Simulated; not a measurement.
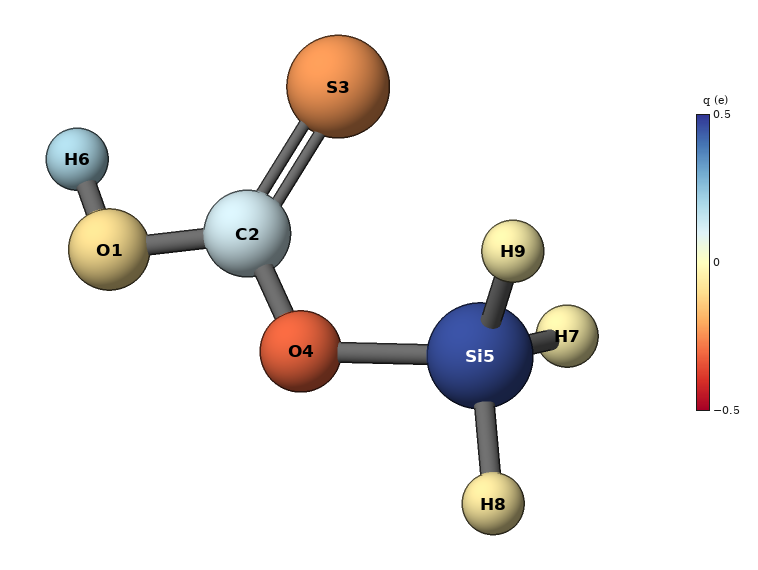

Atoms are coloured by their Mulliken charges. The computed structure is the end point of a PBE-D4/def2-SVP optimisation. No frequency run is at hand to confirm it as a minimum. Method: RKS PBE-D4/def2-SVP.

Give the Mulliken charges atom by atom.

| atom | value (e) |
| --- | --- |
| O1 | −0.09 |
| C2 | 0.12 |
| S3 | −0.23 |
| O4 | −0.30 |
| Si5 | 0.45 |
| H6 | 0.19 |
| H7 | −0.04 |
| H8 | −0.06 |
| H9 | −0.04 |

Mulliken values depend strongly on the basis set and can even reverse the polarity of a bond.

Cost: the run behind this (9 atoms in its input) needed 14 s on 4 threads of Arm Neoverse V1. The host was shared, and the program was a development build.
